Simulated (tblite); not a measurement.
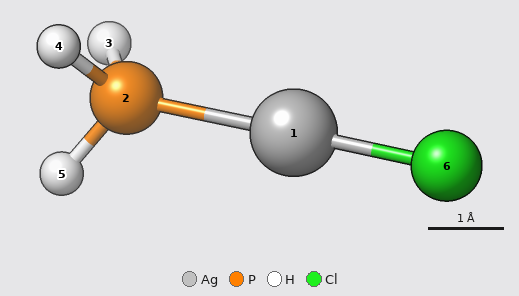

Fig. 1: The input geometry (ball-and-stick view, seen at a tilt; atoms are numbered from 1 in the order of the input). Sticks mark near contacts. Bond lengths as drawn: Ag–Cl 2.23 Å, Ag–P 2.43 Å and H–P 1.38 Å.

# Energy and gradient calculation of AgPH3Cl

System: AgPH3Cl (Ag(PH3)Cl), multiplicity 3, SMILES [PH3]->[Ag][Cl].
Method: IPEA1-xTB, U-SCC (tblite 0.8.0).

The geometry is that of the parent species in another charge or spin state. The geometry comes from this level: GFN2-xTB.

Input (calc.py)
```python
import json
import numpy as np
from tblite.interface import Calculator
from tblite.interface import symbols_to_numbers

symbols = list(map(str, np.loadtxt("molecule.xyz", skiprows=2, usecols=0, dtype=str, ndmin=1)))
numbers = np.array(symbols_to_numbers(symbols))
positions = np.loadtxt("molecule.xyz", skiprows=2, usecols=(1, 2, 3), ndmin=2) / 0.529177210903

xtb = Calculator("IPEA1-xTB", numbers, positions, charge=0, uhf=2)
xtb.set("verbosity", 0)
xtb.set("accuracy", 0.1)
xtb.add("spin-polarization", 1.0)
wfn = xtb.singlepoint()

print(f"total energy: {wfn.get('energy') * 2625.4996:.8f} kJ/mol")
eps = np.atleast_2d(wfn.get("orbital-energies")) * 27.211386
occ = np.atleast_2d(wfn.get("orbital-occupations"))
filled = occ.sum(axis=0) if eps.shape[0] == 1 else occ[0]
homo = np.nonzero(filled > 0.5)[0].max()
print("  MO   occupation   energy/eV")
for i in range(max(0, homo - 4), min(eps.shape[1], homo + 5)):
    print(f"{i + 1:4d} {filled[i]:10.4f} {eps[0, i]:12.4f}")
mu = wfn.get("dipole") * 2.541746
print(f"dipole: {np.linalg.norm(mu):.4f} D, components " + " ".join(f"{c:.4f}" for c in mu))
q = wfn.get("charges")
g = wfn.get("gradient")
print("atom     charge      dE/dx        dE/dy        dE/dz   (Eh/bohr)")
for i, s in enumerate(symbols):
    print(f"{s:<2}{i + 1:<3} {q[i]:9.4f} {g[i, 0]:12.7f} {g[i, 1]:12.7f} {g[i, 2]:12.7f}")
print(f"gradient norm {np.linalg.norm(g):.6f} Eh/bohr")
out = {k: np.asarray(wfn.get(k)).tolist() for k in ("energy", "gradient", "charges", "dipole", "orbital-energies", "orbital-occupations")}
out.update(symbols=symbols, positions=(positions * 0.529177210903).tolist())
json.dump(out, open("results.json", "w"))
```

File molecule.xyz
```
6
start geometry
Ag    -0.006080     0.003800    -1.612080
P     -0.004920    -0.000400     0.820750
H     -1.152990    -0.219990     1.552850
H      0.388860     1.107530     1.541350
H      0.767400    -0.891930     1.537290
Cl     0.007720     0.000990    -3.840170
```

Machine: 1 thread of Intel Xeon @ 2.70GHz, 189 GiB of memory available, shared host.

Run as:
```bash
python calc.py
```

What the program printed
```
total energy: -32605.65399133 kJ/mol
  MO   occupation   energy/eV
  10     1.0000     -13.0018
  11     1.0000     -12.1766
  12     1.0000     -12.1764
  13     1.0000     -11.5969
  14     0.5121      -6.9601
  15     0.4879      -6.9576
  16     0.0000      -6.1350
  17     0.0000      -5.0850
  18     0.0000      -4.4055
dipole: 6.3416 D, components -0.0146 -0.0073 6.3416
atom     charge      dE/dx        dE/dy        dE/dz   (Eh/bohr)
Ag1      0.2606    0.0000414   -0.0000485   -0.0432808
P 2     -0.0333   -0.0007284    0.0000305    0.0193207
H 3      0.0383    0.0021273    0.0004426    0.0033657
H 4      0.0389   -0.0004983   -0.0017878    0.0035732
H 5      0.0385   -0.0009337    0.0013271    0.0035000
Cl6     -0.3430   -0.0000083    0.0000361    0.0135212
gradient norm 0.049770 Eh/bohr
```

Summary

```csv
quantity,value
outcome,converged
total energy,−12.418838 hartree
basis functions,33
largest force,2.226 eV/Å
dipole moment,6.34 D
peak memory,0.068 GiB
```

Timing: the tblite run behind this (6 atoms in its input) took 0.29 s of wall time on one thread of Intel Xeon at 2.7 GHz. The machine was shared with other jobs, which can slow a run.
